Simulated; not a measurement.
**CH5FGe: molecular dynamics (part 1 of 3)**

CH5FGe, computed with RKS PBE-D4/def2-SVP.

It belongs to a series of runs on one base structure; here: dynamics from the start.

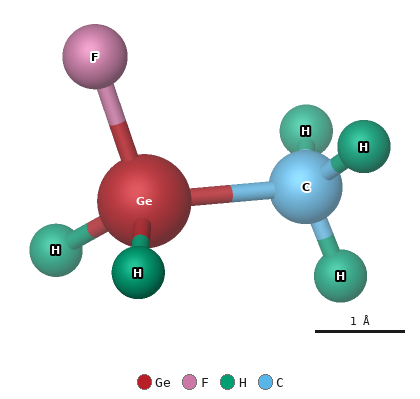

*The structure as given in the input (ball-and-stick view, seen at a tilt). Sticks mark near contacts.*

Input file
```yaml
crystal:
  periodic: [false, false, false]
  atoms:
    - { symbol: Ge, position_ang: [-0.013882, 0.012354, -0.063276] }
    - { symbol: F, position_ang: [0.391102, -0.216427, 1.641617] }
    - { symbol: H, position_ang: [1.335736, 0.238115, -0.797924] }
    - { symbol: H, position_ang: [-0.916026, 1.275165, -0.123903] }
    - { symbol: C, position_ang: [-0.935697, -1.602252, -0.658913] }
    - { symbol: H, position_ang: [-1.856645, -1.756953, -0.064473] }
    - { symbol: H, position_ang: [-1.212455, -1.506392, -1.728018] }
    - { symbol: H, position_ang: [-0.277133, -2.483909, -0.538609] }
basis:
  gaussian: { orbitals: def2-SVP }
hamiltonian:
  xc: pbe
  dispersion: d4
md:
  timestep: 0.5
  n_steps: 300
  ensemble: nve
  temperature: 1500.0
  initial_velocities: maxwell_boltzmann
  seed: 629101
```

Launched with:
```bash
dft run input.yaml --threads 2 --pin off --max-ram 3072MiB --backend cpu --events-out ev --progress --plain --runs-dir out
```

Log
```
Engine: dft, aarch64-unknown-linux-gnu
Functional definition: PBE
  parameter kappa = 0.804
  parameter beta = 0.06672455060314922
  exchange = pbe_x(kappa = kappa, mu = beta*pi^2/3)
  correlation = pbe_c(beta = beta)
947 factors; their error is unknown
mean field evaluation 1: about -60323.7398 eV, gradient 6.2e1 eV
mean field evaluation 2: about -60307.3479 eV, gradient 1.1e2 eV
mean field evaluation 4: about -60331.5086 eV, gradient 8.2e0 eV
mean field evaluation 8: about -60331.5926 eV, gradient 1.2e-1 eV
mean field -60331.59265466 eV, -2217.1451358364 hartree, gradient 2.8e-5 eV, S^2 0.000000; 0 other end points of the search recorded, 0 dependent functions left out
the calculation of the forces begins
reference -60331.59268756 eV, -2217.1451370454 hartree; 26, 26 occupied and 59, 59 virtual orbitals, 947 factors
md step     0: t =     0.00 fs  T =  1500.0 K  F+E_penalty+E_count = -60331.70232162 eV  E_kin = 1.163340 eV  conserved = -60330.53898163 eV  (24 SCF iters)
these checks for a lower state are left out or cut short: starts, cluster_reference, orbital_swaps, neighbouring_geometries, increment
947 factors; their error is unknown
mean field evaluation 16: about -60331.5827 eV, gradient 2.0e0 eV
mean field -60331.54096399 eV, -2217.1432362395 hartree, gradient 1.5e-5 eV, S^2 0.000000; 0 other end points of the search recorded, 0 dependent functions left out
the calculation of the forces begins
reference -60331.54099686 eV, -2217.1432374475 hartree; 26, 26 occupied and 59, 59 virtual orbitals, 947 factors
md step     1: t =     0.50 fs  T =  1434.8 K  F+E_penalty+E_count = -60331.65047420 eV  E_kin = 1.112763 eV  conserved = -60330.53771101 eV  (27 SCF iters, 3 dispersion substeps)
[... from here on the SCF iterations and repeated set-up lines of each step are left out, up to the last step ...]
md step     2: t =     1.00 fs  T =  1261.4 K  F+E_penalty+E_count = -60331.51304577 eV  E_kin = 0.978288 eV  conserved = -60330.53475760 eV  (28 SCF iters, 3 dispersion substeps)
md step     3: t =     1.50 fs  T =  1039.0 K  F+E_penalty+E_count = -60331.33652721 eV  E_kin = 0.805772 eV  conserved = -60330.53075508 eV  (28 SCF iters, 3 dispersion substeps)
md step     4: t =     2.00 fs  T =   844.8 K  F+E_penalty+E_count = -60331.18264115 eV  E_kin = 0.655205 eV  conserved = -60330.52743616 eV  (28 SCF iters, 3 dispersion substeps)
md step     5: t =     2.50 fs  T =   741.3 K  F+E_penalty+E_count = -60331.10159905 eV  E_kin = 0.574887 eV  conserved = -60330.52671211 eV  (28 SCF iters, 3 dispersion substeps)
md step     6: t =     3.00 fs  T =   742.8 K  F+E_penalty+E_count = -60331.10469425 eV  E_kin = 0.576059 eV  conserved = -60330.52863530 eV  (28 SCF iters, 3 dispersion substeps)
md step     7: t =     3.50 fs  T =   815.1 K  F+E_penalty+E_count = -60331.16342873 eV  E_kin = 0.632126 eV  conserved = -60330.53130232 eV  (28 SCF iters, 3 dispersion substeps)
md step     8: t =     4.00 fs  T =   906.8 K  F+E_penalty+E_count = -60331.23623564 eV  E_kin = 0.703266 eV  conserved = -60330.53296917 eV  (28 SCF iters, 3 dispersion substeps)
md step     9: t =     4.50 fs  T =   981.4 K  F+E_penalty+E_count = -60331.29445775 eV  E_kin = 0.761119 eV  conserved = -60330.53333864 eV  (28 SCF iters, 3 dispersion substeps)
md step    10: t =     5.00 fs  T =  1025.6 K  F+E_penalty+E_count = -60331.32852417 eV  E_kin = 0.795445 eV  conserved = -60330.53307955 eV  (28 SCF iters, 3 dispersion substeps)
md step    11: t =     5.50 fs  T =  1039.9 K  F+E_penalty+E_count = -60331.33943632 eV  E_kin = 0.806496 eV  conserved = -60330.53294076 eV  (28 SCF iters, 3 dispersion substeps)
md step    12: t =     6.00 fs  T =  1024.8 K  F+E_penalty+E_count = -60331.32811745 eV  E_kin = 0.794820 eV  conserved = -60330.53329713 eV  (28 SCF iters, 3 dispersion substeps)
md step    13: t =     6.50 fs  T =   974.7 K  F+E_penalty+E_count = -60331.28994021 eV  E_kin = 0.755917 eV  conserved = -60330.53402342 eV  (28 SCF iters, 3 dispersion substeps)
md step    14: t =     7.00 fs  T =   879.9 K  F+E_penalty+E_count = -60331.21686683 eV  E_kin = 0.682432 eV  conserved = -60330.53443519 eV  (28 SCF iters, 3 dispersion substeps)
md step    15: t =     7.50 fs  T =   740.5 K  F+E_penalty+E_count = -60331.10774267 eV  E_kin = 0.574269 eV  conserved = -60330.53347326 eV  (27 SCF iters, 3 dispersion substeps)
md step    16: t =     8.00 fs  T =   583.4 K  F+E_penalty+E_count = -60330.98303785 eV  E_kin = 0.452457 eV  conserved = -60330.53058126 eV  (28 SCF iters, 3 dispersion substeps)
md step    17: t =     8.50 fs  T =   468.6 K  F+E_penalty+E_count = -60330.89048243 eV  E_kin = 0.363413 eV  conserved = -60330.52706965 eV  (26 SCF iters, 3 dispersion substeps)
md step    18: t =     9.00 fs  T =   461.3 K  F+E_penalty+E_count = -60330.88364664 eV  E_kin = 0.357747 eV  conserved = -60330.52589997 eV  (29 SCF iters, 3 dispersion substeps)
md step    19: t =     9.50 fs  T =   581.3 K  F+E_penalty+E_count = -60330.97944956 eV  E_kin = 0.450812 eV  conserved = -60330.52863778 eV  (28 SCF iters, 3 dispersion substeps)
md step    20: t =    10.00 fs  T =   777.8 K  F+E_penalty+E_count = -60331.13666860 eV  E_kin = 0.603221 eV  conserved = -60330.53344720 eV  (27 SCF iters, 3 dispersion substeps)
md step    21: t =    10.50 fs  T =   959.8 K  F+E_penalty+E_count = -60331.28172407 eV  E_kin = 0.744358 eV  conserved = -60330.53736616 eV  (27 SCF iters, 3 dispersion substeps)
md step    22: t =    11.00 fs  T =  1048.5 K  F+E_penalty+E_count = -60331.35219112 eV  E_kin = 0.813212 eV  conserved = -60330.53897889 eV  (27 SCF iters, 3 dispersion substeps)
md step    23: t =    11.50 fs  T =  1008.9 K  F+E_penalty+E_count = -60331.32069666 eV  E_kin = 0.782463 eV  conserved = -60330.53823352 eV  (27 SCF iters, 3 dispersion substeps)
md step    24: t =    12.00 fs  T =   854.6 K  F+E_penalty+E_count = -60331.19816079 eV  E_kin = 0.662783 eV  conserved = -60330.53537770 eV  (27 SCF iters, 3 dispersion substeps)
md step    25: t =    12.50 fs  T =   642.7 K  F+E_penalty+E_count = -60331.02952989 eV  E_kin = 0.498423 eV  conserved = -60330.53110693 eV  (27 SCF iters, 3 dispersion substeps)
md step    26: t =    13.00 fs  T =   455.7 K  F+E_penalty+E_count = -60330.88073497 eV  E_kin = 0.353412 eV  conserved = -60330.52732344 eV  (28 SCF iters, 3 dispersion substeps)
md step    27: t =    13.50 fs  T =   364.5 K  F+E_penalty+E_count = -60330.80897104 eV  E_kin = 0.282669 eV  conserved = -60330.52630195 eV  (28 SCF iters, 3 dispersion substeps)
md step    28: t =    14.00 fs  T =   388.8 K  F+E_penalty+E_count = -60330.82989820 eV  E_kin = 0.301567 eV  conserved = -60330.52833147 eV  (28 SCF iters, 3 dispersion substeps)
md step    29: t =    14.50 fs  T =   492.6 K  F+E_penalty+E_count = -60330.91339314 eV  E_kin = 0.382049 eV  conserved = -60330.53134401 eV  (28 SCF iters, 3 dispersion substeps)
md step    30: t =    15.00 fs  T =   617.9 K  F+E_penalty+E_count = -60331.01250405 eV  E_kin = 0.479226 eV  conserved = -60330.53327805 eV  (28 SCF iters, 3 dispersion substeps)
md step    31: t =    15.50 fs  T =   722.5 K  F+E_penalty+E_count = -60331.09400573 eV  E_kin = 0.560311 eV  conserved = -60330.53369437 eV  (28 SCF iters, 3 dispersion substeps)
md step    32: t =    16.00 fs  T =   791.2 K  F+E_penalty+E_count = -60331.14694122 eV  E_kin = 0.613655 eV  conserved = -60330.53328660 eV  (28 SCF iters, 3 dispersion substeps)
md step    33: t =    16.50 fs  T =   826.6 K  F+E_penalty+E_count = -60331.17394892 eV  E_kin = 0.641078 eV  conserved = -60330.53287097 eV  (27 SCF iters, 3 dispersion substeps)
md step    34: t =    17.00 fs  T =   833.8 K  F+E_penalty+E_count = -60331.17956355 eV  E_kin = 0.646670 eV  conserved = -60330.53289347 eV  (27 SCF iters, 3 dispersion substeps)
md step    35: t =    17.50 fs  T =   812.5 K  F+E_penalty+E_count = -60331.16346907 eV  E_kin = 0.630123 eV  conserved = -60330.53334593 eV  (27 SCF iters, 3 dispersion substeps)
md step    36: t =    18.00 fs  T =   756.7 K  F+E_penalty+E_count = -60331.12063058 eV  E_kin = 0.586873 eV  conserved = -60330.53375793 eV  (26 SCF iters, 3 dispersion substeps)
md step    37: t =    18.50 fs  T =   664.2 K  F+E_penalty+E_count = -60331.04837774 eV  E_kin = 0.515090 eV  conserved = -60330.53328765 eV  (28 SCF iters, 3 dispersion substeps)
md step    38: t =    19.00 fs  T =   550.7 K  F+E_penalty+E_count = -60330.95839347 eV  E_kin = 0.427134 eV  conserved = -60330.53125995 eV  (29 SCF iters, 3 dispersion substeps)
md step    39: t =    19.50 fs  T =   460.1 K  F+E_penalty+E_count = -60330.88501951 eV  E_kin = 0.356806 eV  conserved = -60330.52821388 eV  (29 SCF iters, 3 dispersion substeps)
md step    40: t =    20.00 fs  T =   449.9 K  F+E_penalty+E_count = -60330.87527842 eV  E_kin = 0.348958 eV  conserved = -60330.52632060 eV  (28 SCF iters, 3 dispersion substeps)
md step    41: t =    20.50 fs  T =   553.7 K  F+E_penalty+E_count = -60330.95700563 eV  E_kin = 0.429426 eV  conserved = -60330.52758010 eV  (28 SCF iters, 3 dispersion substeps)
md step    42: t =    21.00 fs  T =   747.2 K  F+E_penalty+E_count = -60331.11101573 eV  E_kin = 0.579534 eV  conserved = -60330.53148208 eV  (27 SCF iters, 3 dispersion substeps)
md step    43: t =    21.50 fs  T =   957.7 K  F+E_penalty+E_count = -60331.27839641 eV  E_kin = 0.742759 eV  conserved = -60330.53563725 eV  (27 SCF iters, 3 dispersion substeps)
md step    44: t =    22.00 fs  T =  1104.6 K  F+E_penalty+E_count = -60331.39487803 eV  E_kin = 0.856653 eV  conserved = -60330.53822467 eV  (27 SCF iters, 3 dispersion substeps)
md step    45: t =    22.50 fs  T =  1135.5 K  F+E_penalty+E_count = -60331.41935264 eV  E_kin = 0.880636 eV  conserved = -60330.53871618 eV  (27 SCF iters, 3 dispersion substeps)
md step    46: t =    23.00 fs  T =  1040.9 K  F+E_penalty+E_count = -60331.34432668 eV  E_kin = 0.807276 eV  conserved = -60330.53705101 eV  (27 SCF iters, 3 dispersion substeps)
md step    47: t =    23.50 fs  T =   856.2 K  F+E_penalty+E_count = -60331.19743171 eV  E_kin = 0.664036 eV  conserved = -60330.53339569 eV  (27 SCF iters, 3 dispersion substeps)
md step    48: t =    24.00 fs  T =   654.7 K  F+E_penalty+E_count = -60331.03678848 eV  E_kin = 0.507778 eV  conserved = -60330.52901064 eV  (27 SCF iters, 3 dispersion substeps)
md step    49: t =    24.50 fs  T =   520.0 K  F+E_penalty+E_count = -60330.92973867 eV  E_kin = 0.403322 eV  conserved = -60330.52641669 eV  (28 SCF iters, 3 dispersion substeps)
md step    50: t =    25.00 fs  T =   500.7 K  F+E_penalty+E_count = -60330.91554898 eV  E_kin = 0.388305 eV  conserved = -60330.52724434 eV  (29 SCF iters, 3 dispersion substeps)
md step    51: t =    25.50 fs  T =   582.9 K  F+E_penalty+E_count = -60330.98234561 eV  E_kin = 0.452059 eV  conserved = -60330.53028684 eV  (29 SCF iters, 3 dispersion substeps)
md step    52: t =    26.00 fs  T =   710.2 K  F+E_penalty+E_count = -60331.08376982 eV  E_kin = 0.550783 eV  conserved = -60330.53298711 eV  (29 SCF iters, 3 dispersion substeps)
md step    53: t =    26.50 fs  T =   827.3 K  F+E_penalty+E_count = -60331.17569359 eV  E_kin = 0.641649 eV  conserved = -60330.53404440 eV  (28 SCF iters, 3 dispersion substeps)
md step    54: t =    27.00 fs  T =   906.8 K  F+E_penalty+E_count = -60331.23705365 eV  E_kin = 0.703245 eV  conserved = -60330.53380821 eV  (28 SCF iters, 3 dispersion substeps)
md step    55: t =    27.50 fs  T =   946.0 K  F+E_penalty+E_count = -60331.26690896 eV  E_kin = 0.733710 eV  conserved = -60330.53319924 eV  (26 SCF iters, 3 dispersion substeps)
md step    56: t =    28.00 fs  T =   952.7 K  F+E_penalty+E_count = -60331.27176168 eV  E_kin = 0.738870 eV  conserved = -60330.53289162 eV  (27 SCF iters, 3 dispersion substeps)
md step    57: t =    28.50 fs  T =   931.5 K  F+E_penalty+E_count = -60331.25553513 eV  E_kin = 0.722453 eV  conserved = -60330.53308164 eV  (27 SCF iters, 3 dispersion substeps)
md step    58: t =    29.00 fs  T =   880.7 K  F+E_penalty+E_count = -60331.21650652 eV  E_kin = 0.683026 eV  conserved = -60330.53348062 eV  (27 SCF iters, 3 dispersion substeps)
md step    59: t =    29.50 fs  T =   797.2 K  F+E_penalty+E_count = -60331.15162119 eV  E_kin = 0.618256 eV  conserved = -60330.53336496 eV  (27 SCF iters, 3 dispersion substeps)
md step    60: t =    30.00 fs  T =   689.9 K  F+E_penalty+E_count = -60331.06697478 eV  E_kin = 0.535046 eV  conserved = -60330.53192900 eV  (27 SCF iters, 3 dispersion substeps)
md step    61: t =    30.50 fs  T =   592.2 K  F+E_penalty+E_count = -60330.98849124 eV  E_kin = 0.459308 eV  conserved = -60330.52918335 eV  (28 SCF iters, 3 dispersion substeps)
md step    62: t =    31.00 fs  T =   558.2 K  F+E_penalty+E_count = -60330.95969198 eV  E_kin = 0.432935 eV  conserved = -60330.52675659 eV  (28 SCF iters, 3 dispersion substeps)
md step    63: t =    31.50 fs  T =   631.7 K  F+E_penalty+E_count = -60331.01687328 eV  E_kin = 0.489945 eV  conserved = -60330.52692838 eV  (28 SCF iters, 3 dispersion substeps)
md step    64: t =    32.00 fs  T =   808.1 K  F+E_penalty+E_count = -60331.15687214 eV  E_kin = 0.626716 eV  conserved = -60330.53015636 eV  (27 SCF iters, 3 dispersion substeps)
md step    65: t =    32.50 fs  T =  1026.9 K  F+E_penalty+E_count = -60331.33091898 eV  E_kin = 0.796402 eV  conserved = -60330.53451699 eV  (27 SCF iters, 3 dispersion substeps)
md step    66: t =    33.00 fs  T =  1204.6 K  F+E_penalty+E_count = -60331.47209500 eV  E_kin = 0.934250 eV  conserved = -60330.53784482 eV  (27 SCF iters, 3 dispersion substeps)
md step    67: t =    33.50 fs  T =  1275.2 K  F+E_penalty+E_count = -60331.52813648 eV  E_kin = 0.988958 eV  conserved = -60330.53917799 eV  (27 SCF iters, 3 dispersion substeps)
md step    68: t =    34.00 fs  T =  1212.2 K  F+E_penalty+E_count = -60331.47838449 eV  E_kin = 0.940142 eV  conserved = -60330.53824292 eV  (27 SCF iters, 3 dispersion substeps)
md step    69: t =    34.50 fs  T =  1037.1 K  F+E_penalty+E_count = -60331.33927623 eV  E_kin = 0.804343 eV  conserved = -60330.53493347 eV  (27 SCF iters, 3 dispersion substeps)
md step    70: t =    35.00 fs  T =   817.8 K  F+E_penalty+E_count = -60331.16431826 eV  E_kin = 0.634238 eV  conserved = -60330.53008020 eV  (27 SCF iters, 3 dispersion substeps)
md step    71: t =    35.50 fs  T =   647.6 K  F+E_penalty+E_count = -60331.02852056 eV  E_kin = 0.502243 eV  conserved = -60330.52627785 eV  (27 SCF iters, 3 dispersion substeps)
md step    72: t =    36.00 fs  T =   597.1 K  F+E_penalty+E_count = -60330.98918627 eV  E_kin = 0.463056 eV  conserved = -60330.52613052 eV  (27 SCF iters, 3 dispersion substeps)
md step    73: t =    36.50 fs  T =   670.3 K  F+E_penalty+E_count = -60331.04908902 eV  E_kin = 0.519847 eV  conserved = -60330.52924197 eV  (28 SCF iters, 3 dispersion substeps)
md step    74: t =    37.00 fs  T =   811.1 K  F+E_penalty+E_count = -60331.16175865 eV  E_kin = 0.629025 eV  conserved = -60330.53273408 eV  (28 SCF iters, 3 dispersion substeps)
md step    75: t =    37.50 fs  T =   950.8 K  F+E_penalty+E_count = -60331.27192584 eV  E_kin = 0.737384 eV  conserved = -60330.53454205 eV  (25 SCF iters, 3 dispersion substeps)
md step    76: t =    38.00 fs  T =  1047.4 K  F+E_penalty+E_count = -60331.34697493 eV  E_kin = 0.812299 eV  conserved = -60330.53467637 eV  (28 SCF iters, 3 dispersion substeps)
md step    77: t =    38.50 fs  T =  1090.1 K  F+E_penalty+E_count = -60331.37956539 eV  E_kin = 0.845447 eV  conserved = -60330.53411870 eV  (28 SCF iters, 3 dispersion substeps)
md step    78: t =    39.00 fs  T =  1084.4 K  F+E_penalty+E_count = -60331.37468247 eV  E_kin = 0.840997 eV  conserved = -60330.53368515 eV  (28 SCF iters, 3 dispersion substeps)
md step    79: t =    39.50 fs  T =  1036.8 K  F+E_penalty+E_count = -60331.33774666 eV  E_kin = 0.804109 eV  conserved = -60330.53363791 eV  (28 SCF iters, 3 dispersion substeps)
md step    80: t =    40.00 fs  T =   950.1 K  F+E_penalty+E_count = -60331.27052480 eV  E_kin = 0.736838 eV  conserved = -60330.53368682 eV  (28 SCF iters, 3 dispersion substeps)
md step    81: t =    40.50 fs  T =   827.9 K  F+E_penalty+E_count = -60331.17524470 eV  E_kin = 0.642106 eV  conserved = -60330.53313919 eV  (28 SCF iters, 3 dispersion substeps)
md step    82: t =    41.00 fs  T =   687.2 K  F+E_penalty+E_count = -60331.06434619 eV  E_kin = 0.532991 eV  conserved = -60330.53135535 eV  (28 SCF iters, 3 dispersion substeps)
md step    83: t =    41.50 fs  T =   567.2 K  F+E_penalty+E_count = -60330.96850897 eV  E_kin = 0.439885 eV  conserved = -60330.52862438 eV  (28 SCF iters, 3 dispersion substeps)
md step    84: t =    42.00 fs  T =   520.8 K  F+E_penalty+E_count = -60330.93056334 eV  E_kin = 0.403926 eV  conserved = -60330.52663759 eV  (28 SCF iters, 3 dispersion substeps)
md step    85: t =    42.50 fs  T =   584.0 K  F+E_penalty+E_count = -60330.98017690 eV  E_kin = 0.452927 eV  conserved = -60330.52724963 eV  (28 SCF iters, 3 dispersion substeps)
md step    86: t =    43.00 fs  T =   744.3 K  F+E_penalty+E_count = -60331.10768665 eV  E_kin = 0.577257 eV  conserved = -60330.53042926 eV  (28 SCF iters, 3 dispersion substeps)
md step    87: t =    43.50 fs  T =   941.7 K  F+E_penalty+E_count = -60331.26468148 eV  E_kin = 0.730360 eV  conserved = -60330.53432115 eV  (27 SCF iters, 3 dispersion substeps)
md step    88: t =    44.00 fs  T =  1100.4 K  F+E_penalty+E_count = -60331.39067124 eV  E_kin = 0.853438 eV  conserved = -60330.53723287 eV  (27 SCF iters, 3 dispersion substeps)
md step    89: t =    44.50 fs  T =  1161.3 K  F+E_penalty+E_count = -60331.43924930 eV  E_kin = 0.900673 eV  conserved = -60330.53857630 eV  (27 SCF iters, 3 dispersion substeps)
md step    90: t =    45.00 fs  T =  1097.6 K  F+E_penalty+E_count = -60331.38939714 eV  E_kin = 0.851224 eV  conserved = -60330.53817353 eV  (27 SCF iters, 3 dispersion substeps)
md step    91: t =    45.50 fs  T =   920.6 K  F+E_penalty+E_count = -60331.24960161 eV  E_kin = 0.713943 eV  conserved = -60330.53565835 eV  (27 SCF iters, 3 dispersion substeps)
md step    92: t =    46.00 fs  T =   684.6 K  F+E_penalty+E_count = -60331.06211901 eV  E_kin = 0.530947 eV  conserved = -60330.53117173 eV  (27 SCF iters, 3 dispersion substeps)
md step    93: t =    46.50 fs  T =   478.3 K  F+E_penalty+E_count = -60330.89759984 eV  E_kin = 0.370917 eV  conserved = -60330.52668275 eV  (28 SCF iters, 3 dispersion substeps)
md step    94: t =    47.00 fs  T =   385.2 K  F+E_penalty+E_count = -60330.82400159 eV  E_kin = 0.298726 eV  conserved = -60330.52527514 eV  (26 SCF iters, 3 dispersion substeps)
md step    95: t =    47.50 fs  T =   431.7 K  F+E_penalty+E_count = -60330.86260091 eV  E_kin = 0.334786 eV  conserved = -60330.52781523 eV  (29 SCF iters, 3 dispersion substeps)
md step    96: t =    48.00 fs  T =   572.6 K  F+E_penalty+E_count = -60330.97590055 eV  E_kin = 0.444086 eV  conserved = -60330.53181429 eV  (28 SCF iters, 3 dispersion substeps)
md step    97: t =    48.50 fs  T =   731.8 K  F+E_penalty+E_count = -60331.10208202 eV  E_kin = 0.567591 eV  conserved = -60330.53449147 eV  (28 SCF iters, 3 dispersion substeps)
md step    98: t =    49.00 fs  T =   851.8 K  F+E_penalty+E_count = -60331.19578727 eV  E_kin = 0.660608 eV  conserved = -60330.53517933 eV  (28 SCF iters, 3 dispersion substeps)
md step    99: t =    49.50 fs  T =   910.3 K  F+E_penalty+E_count = -60331.24074324 eV  E_kin = 0.706025 eV  conserved = -60330.53471865 eV  (28 SCF iters, 3 dispersion substeps)
md step   100: t =    50.00 fs  T =   909.8 K  F+E_penalty+E_count = -60331.23963889 eV  E_kin = 0.705572 eV  conserved = -60330.53406696 eV  (27 SCF iters, 3 dispersion substeps)
```

Timing: the PBE-D4/def2-SVP dynamics run behind this (8 atoms in its input) took 4.9 min of wall time on 2 threads of Arm Neoverse V2, with a peak memory of 0.12 GiB. The host was shared, and the program was a development build.
